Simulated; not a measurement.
## Geometry relaxation, with input and output: CH₇AlClN (part 1 of 2)

- system: CH₇AlClN
- method: RKS PBE/6-31G*

The input holds or restrains some coordinates. It belongs to a series of runs on one base structure; here: pulled along the bonds that form and break, towards end A.

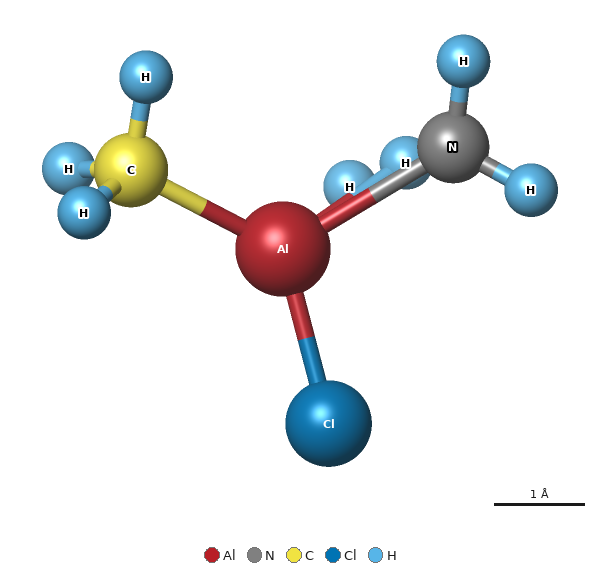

The input geometry (ball-and-stick view, seen at a tilt). Sticks mark near contacts.

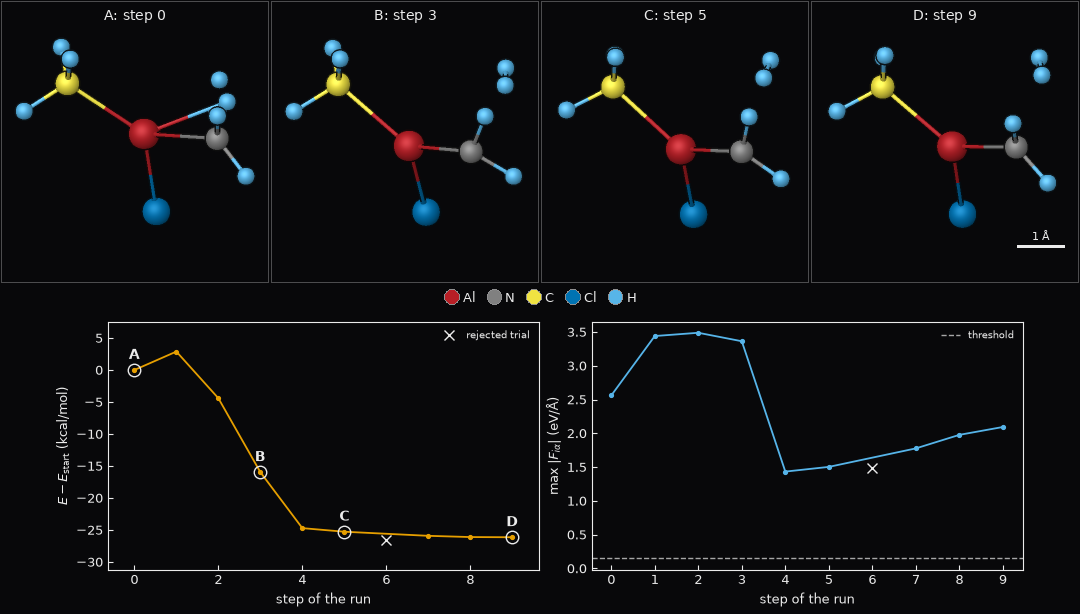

Frames of the restrained relaxation (ball-and-stick view, seen at a tilt) above the curves, on which the letters mark them (the first geometry is step 0 here and step 1 in the log).

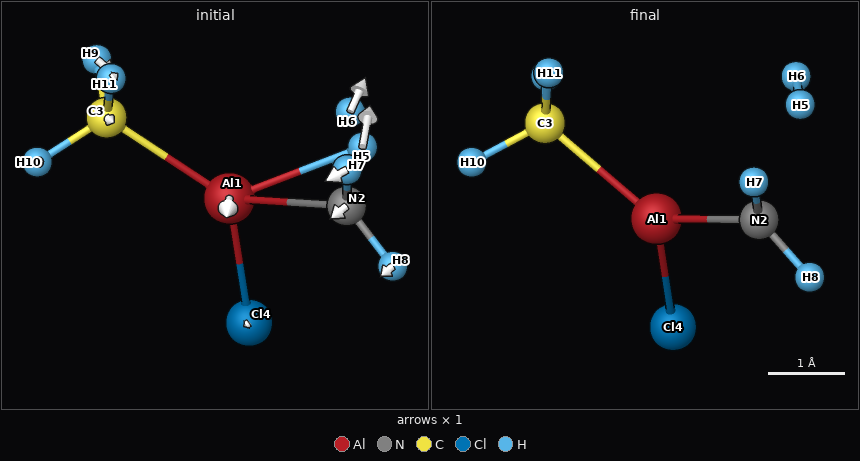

Before (left) and after (right) the restrained relaxation, at one scale (ball-and-stick view, seen at a tilt). The white arrows give the displacements, at true length. After 9 geometry steps the energy has fallen by 26.1 kcal/mol. The largest force component goes from 2.6 to 2.1 eV/Å. The line search rejected the trial step at point 6 (counted from 0) and went back. The largest move after the best rigid fit is that of H5, 0.77 Å. By element the largest moves are H 0.77 Å, Al 0.48 Å, N 0.31 Å, C 0.16 Å, Cl 0.10 Å. Distances before and after: Al1–H5 1.969 → 2.471 Å, Al1–N2 2.236 → 1.870 Å, H5–H6 0.987 → 0.700 Å, Al1–Cl4 2.025 → 2.132 Å. New bonds form: H5–H6 (0.99 → 0.70 Å). Among the angles that change: N2–Al1–Cl4 105.9° → 114.7°, C3–Al1–Cl4 129.9° → 121.6°, Al1–N2–H7 127.7° → 122.5°. (Atoms are counted from 1 in the order of the input.)

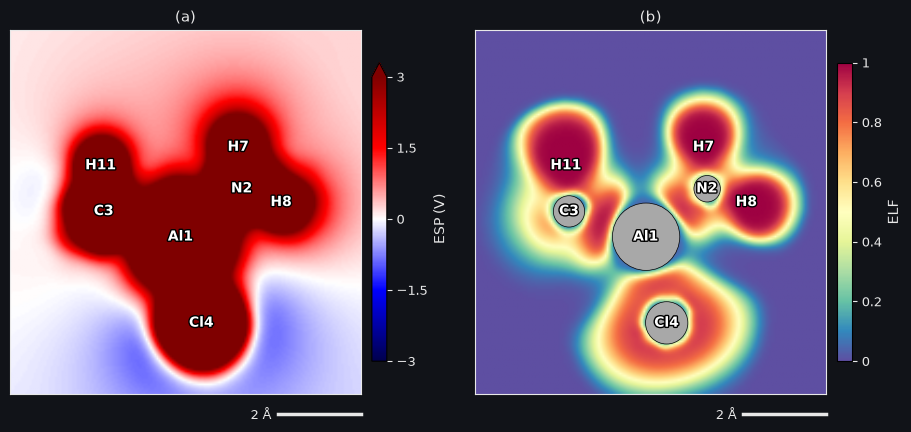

(a) molecular electrostatic potential; (b) ELF on the plane of atoms Al1, C3 and H11. Grey discs, where drawn, cover atomic cores. Atoms in the plane: Al, N, C, Cl and H. Al–Cl (2.13 Å): the ELF peaks at about 0.85 in the valence shell of Cl, 0.9 Å from its nucleus, and is about 0.80 at the midpoint. N–H (1.02 Å): the ELF climbs to about 1 towards the hydrogen, as it does in any bond to H; a covalent bond by its length. C–H (1.10 Å): the ELF climbs to about 1 towards the hydrogen (a covalent bond by its length).

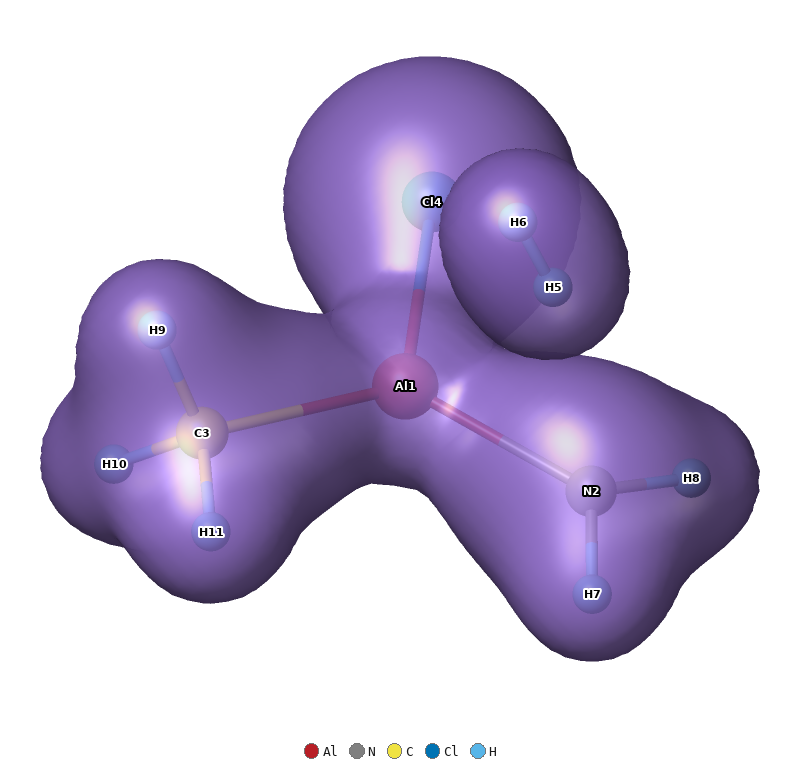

Isosurface of the electron density at 0.2 e/Å³ (purple), seen face on. At this value the surface falls into two separate pieces. It is pinched off along the Al···H (2.47 Å) contacts. On the grid the lowest density along these lines, outside the cores, is 0.09 e/Å³ (Al···H, 2.47 Å), 0.58 e/Å³ (Al–N, 1.87 Å), 0.6 e/Å³ (C–Al, 1.95 Å) and 0.48 e/Å³ (Al–Cl, 2.13 Å).

The input and output of the run follow.

Input:
```yaml
crystal:
  periodic: [false, false, false]
  atoms:
    - { symbol: Al, position_ang: [-0.4991, 0.4527, 0.2515] }
    - { symbol: "N", position_ang: [1.6326, 0.1022, 0.8299] }
    - { symbol: C, position_ang: [-1.1287, -0.1872, -1.5146] }
    - { symbol: Cl, position_ang: [-1.1237, 2.0276, 1.36] }
    - { symbol: H, position_ang: [0.6703, -0.6693, 1.3691] }
    - { symbol: H, position_ang: [-0.2223, -1.051, 1.545] }
    - { symbol: H, position_ang: [2.3396, -0.3969, 0.3087] }
    - { symbol: H, position_ang: [2.1003, 0.7219, 1.4788] }
    - { symbol: H, position_ang: [-1.9722, -0.8765, -1.4138] }
    - { symbol: H, position_ang: [-1.4568, 0.6154, -2.1837] }
    - { symbol: H, position_ang: [-0.34, -0.7388, -2.0309] }
basis:
  gaussian: { orbitals: "6-31G*" }
hamiltonian:
  xc: pbe
relax:
  f_tol: 0.15
  max_steps: 25
  restrain:
    - { distance: [0, 5], at: 2.82, k: 30.0 }
    - { distance: [4, 1], at: 2.32, k: 30.0 }
    - { distance: [0, 1], at: 1.92, k: 30.0 }
    - { distance: [4, 5], at: 0.62, k: 30.0 }
output:
  orbitals: {}
```

Launched with:
```bash
dft run input.yaml --threads 2 --pin off --max-ram 3072MiB --backend cpu --events-out ev --progress --plain --runs-dir out
```

What the program printed:
```
The last accepted step is kept in [file] (removed where the run ends without a failure and the disk answers)
Engine: dft, x86_64-unknown-linux-gnu
Functional definition: PBE
  parameter kappa = 0.804
  parameter beta = 0.06672455060314922
  exchange = pbe_x(kappa = kappa, mu = beta*pi^2/3)
  correlation = pbe_c(beta = beta)
1098 factors; their error is unknown
mean field evaluation 1: about -21734.7181 eV, gradient 7.9e1 eV
mean field evaluation 2: about -21696.4220 eV, gradient 1.3e2 eV
mean field evaluation 4: about -21747.9684 eV, gradient 1.2e1 eV
mean field evaluation 8: about -21748.2978 eV, gradient 2.2e-1 eV
mean field evaluation 16: about -21748.2556 eV, gradient 1.1e-4 eV
mean field -21748.25560778 eV, -799.2336520887 hartree, gradient 1.9e-5 eV, S^2 0.000000; 0 other end points of the search recorded, 0 dependent functions left out
the calculation of the forces begins
reference -21748.25564656 eV, -799.2336535140 hartree; 25, 25 occupied and 57, 57 virtual orbitals, 1098 factors
relax step   1: F+E_penalty+E_count = -21748.25560778 eV  Δ(F+E_penalty+E_count) = +0.000e0 eV  max|allowed force component| = 2.560e0 eV/Å  E_restraint = 27.76429865 eV  max|allowed force component, restraints' pulls added| = 2.950e1 eV/Å  Δτ_max = 0.0000 Å  (26 SCF iters, accepted)
  distance Al 0 - H 5 = 2.0027 Å
  distance H 4 - N 1 = 1.3461 Å
  distance Al 0 - N 1 = 2.2364 Å
  distance H 4 - H 5 = 0.9866 Å
these checks for a lower state are left out or cut short: starts, cluster_reference, orbital_swaps, neighbouring_geometries, increment
1098 factors; their error is unknown
mean field -21748.13063412 eV, -799.2290593917 hartree, gradient 1.2e-5 eV, S^2 0.000000; 0 other end points of the search recorded, 0 dependent functions left out
[... from here on the field's lines of each further geometry are left out, up to the last ...]
relax step   2: F+E_penalty+E_count = -21748.13063412 eV  Δ(F+E_penalty+E_count) = +1.250e-1 eV  max|allowed force component| = 3.440e0 eV/Å  E_restraint = 13.06885213 eV  max|allowed force component, restraints' pulls added| = 1.846e1 eV/Å  Δτ_max = 0.1931 Å  (33 SCF iters, accepted)
relax step   3: F+E_penalty+E_count = -21748.44675706 eV  Δ(F+E_penalty+E_count) = -3.161e-1 eV  max|allowed force component| = 3.488e0 eV/Å  E_restraint = 3.87955236 eV  max|allowed force component, restraints' pulls added| = 7.920e0 eV/Å  Δτ_max = 0.1947 Å  (34 SCF iters, accepted)
relax step   4: F+E_penalty+E_count = -21748.94806822 eV  Δ(F+E_penalty+E_count) = -5.013e-1 eV  max|allowed force component| = 3.363e0 eV/Å  E_restraint = 0.08257172 eV  max|allowed force component, restraints' pulls added| = 2.541e0 eV/Å  Δτ_max = 0.1950 Å  (34 SCF iters, accepted)
relax step   5: F+E_penalty+E_count = -21749.32742508 eV  Δ(F+E_penalty+E_count) = -3.794e-1 eV  max|allowed force component| = 1.433e0 eV/Å  E_restraint = 0.20021397 eV  max|allowed force component, restraints' pulls added| = 1.367e0 eV/Å  Δτ_max = 0.1908 Å  (28 SCF iters, accepted)
relax step   6: F+E_penalty+E_count = -21749.35173068 eV  Δ(F+E_penalty+E_count) = -2.431e-2 eV  max|allowed force component| = 1.503e0 eV/Å  E_restraint = 0.15760823 eV  max|allowed force component, restraints' pulls added| = 5.282e-1 eV/Å  Δτ_max = 0.2000 Å  (28 SCF iters, accepted)
relax step   7: F+E_penalty+E_count = -21749.40450447 eV  Δ(F+E_penalty+E_count) = -5.277e-2 eV  max|allowed force component| = 1.486e0 eV/Å  E_restraint = 0.24439376 eV  max|allowed force component, restraints' pulls added| = 2.379e0 eV/Å  Δτ_max = 0.1905 Å  (28 SCF iters, rejected (line search))
relax step   8: F+E_penalty+E_count = -21749.37952024 eV  Δ(F+E_penalty+E_count) = -2.779e-2 eV  max|allowed force component| = 1.777e0 eV/Å  E_restraint = 0.14732132 eV  max|allowed force component, restraints' pulls added| = 2.357e-1 eV/Å  Δτ_max = 0.0952 Å  (29 SCF iters, accepted)
relax step   9: F+E_penalty+E_count = -21749.38789525 eV  Δ(F+E_penalty+E_count) = -8.375e-3 eV  max|allowed force component| = 1.977e0 eV/Å  E_restraint = 0.14015335 eV  max|allowed force component, restraints' pulls added| = 1.674e-1 eV/Å  Δτ_max = 0.1000 Å  (28 SCF iters, accepted)
the calculation of the forces begins
reference -21749.38925871 eV, -799.2753129921 hartree; 25, 25 occupied and 57, 57 virtual orbitals, 1098 factors
```

Timing: the PBE/6-31G* relaxation behind this (11 atoms in its input) took 26 s of wall time on 2 threads of Intel Xeon Platinum 8259CL (Skylake/Cascade Lake), with a peak memory of 0.16 GiB. The host was shared, and the program was a development build.
